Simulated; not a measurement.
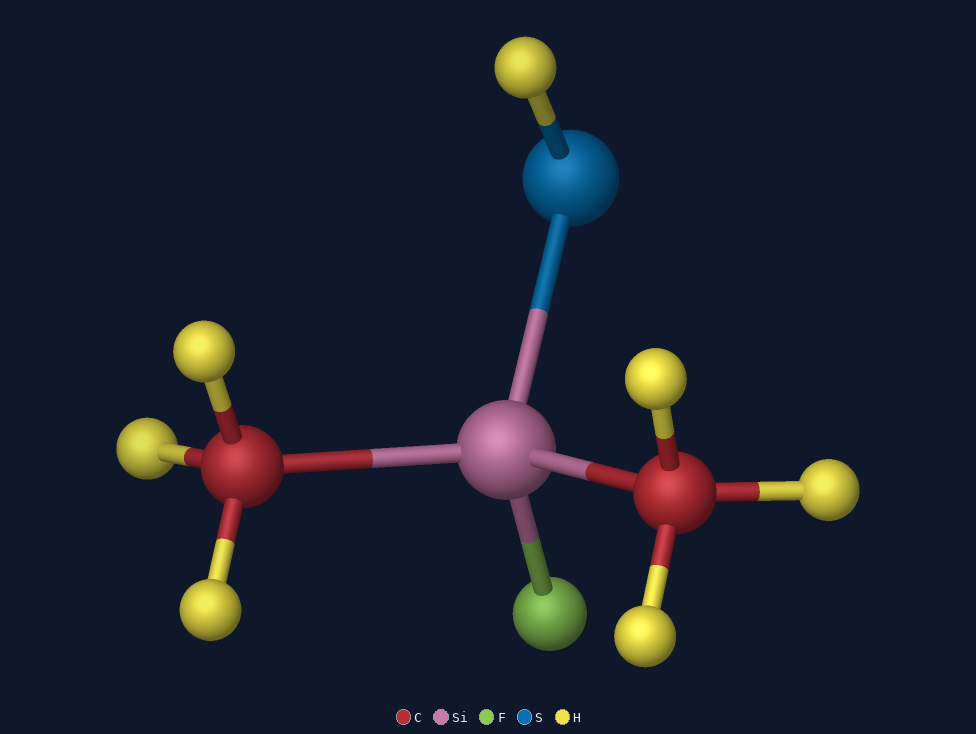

Starting geometry of the run.

Input:

```yaml
crystal:
  periodic: [false, false, false]
  atoms:
    - {symbol: C, position_ang: [-1.601684, -0.061862, 0.258432]}
    - {symbol: Si, position_ang: [0.037492, 0.150462, -0.580927]}
    - {symbol: C, position_ang: [1.374165, -0.869231, 0.200101]}
    - {symbol: F, position_ang: [-0.114533, -0.300468, -2.111899]}
    - {symbol: S, position_ang: [0.594048, 2.214173, -0.732429]}
    - {symbol: H, position_ang: [-1.555846, 0.289341, 1.292652]}
    - {symbol: H, position_ang: [-2.375540, 0.508666, -0.258646]}
    - {symbol: H, position_ang: [-1.894416, -1.115438, 0.271641]}
    - {symbol: H, position_ang: [1.549988, -0.553071, 1.231690]}
    - {symbol: H, position_ang: [2.310713, -0.762816, -0.350617]}
    - {symbol: H, position_ang: [1.094766, -1.926423, 0.213193]}
    - {symbol: H, position_ang: [0.657745, 2.371667, 0.600910]}
basis:
  gaussian: {orbitals: "6-31G*"}
hamiltonian: {xc: {name: revPBE}, dispersion: d3bj}
md: {timestep: 0.5 fs, n_steps: 50, ensemble: nvt_nose_hoover, temperature: 300, initial_velocities: maxwell_boltzmann, seed: 90}
```

Command:

```sh
dft run in.yaml --threads 4 --pin off --events-out ev --progress --plain --max-ram 10444MiB
```

Result (its end):

```
mean field -23614.68679434 eV, -867.8237330822 hartree, gradient 9.7e-6 eV, S^2 0.000000; 1 other end points of the search recorded, 0 dependent functions left out
the calculation of the forces begins
reference -23614.68683366 eV, -867.8237345274 hartree; 29, 29 occupied and 68, 68 virtual orbitals, 1190 factors
md step    50: t =    25.00 fs  T =   163.6 K  F+E_penalty+E_count = -23615.34959209 eV  E_kin = 0.211517 eV  conserved = -23615.14229453 eV  (29 SCF iters)
Total energy: -23615.34963141 eV, -867.8480918956 hartree
Atom 0 at    -1.578755    -0.131638     0.296716 Å, force     0.686577    -0.854932     0.068799 eV/Å
Atom 1 at     0.071641     0.144700    -0.622107 Å, force    -0.025373     0.365708     1.060409 eV/Å
Atom 2 at     1.355564    -0.921555     0.350811 Å, force     0.479575    -0.049084    -2.976692 eV/Å
Atom 3 at    -0.184031    -0.325752    -2.173921 Å, force     0.321204     0.049047     0.210086 eV/Å
Atom 4 at     0.597326     2.300878    -0.745664 Å, force    -0.179423    -0.568590    -0.505818 eV/Å
Atom 5 at    -1.453484    -0.266865     1.400806 Å, force     0.011944     0.247217    -0.512438 eV/Å
Atom 6 at    -2.309564     0.634777     0.084321 Å, force    -0.470925     0.551423    -0.040209 eV/Å
Atom 7 at    -1.975615    -1.091104    -0.097248 Å, force    -0.059128     0.076082     0.114323 eV/Å
Atom 8 at     1.316490    -0.733842     1.381331 Å, force    -0.059904     0.615120     1.953500 eV/Å
Atom 9 at     2.421120    -0.878683    -0.020627 Å, force    -0.813523     0.072360     0.274859 eV/Å
Atom 10 at     0.993873    -1.946794     0.204909 Å, force     0.016334    -0.394727    -0.020287 eV/Å
Atom 11 at     0.997165     2.428723     0.532642 Å, force     0.092643    -0.109623     0.373469 eV/Å
Dipole moment:     0.012798    -0.327936     0.544966 e Å
```

The run converged.

Timing: the run behind this (12 atoms in its input) took 58 s (wall time) on 4 threads of Arm Neoverse V1. The host was shared with other jobs. The program was a development build.
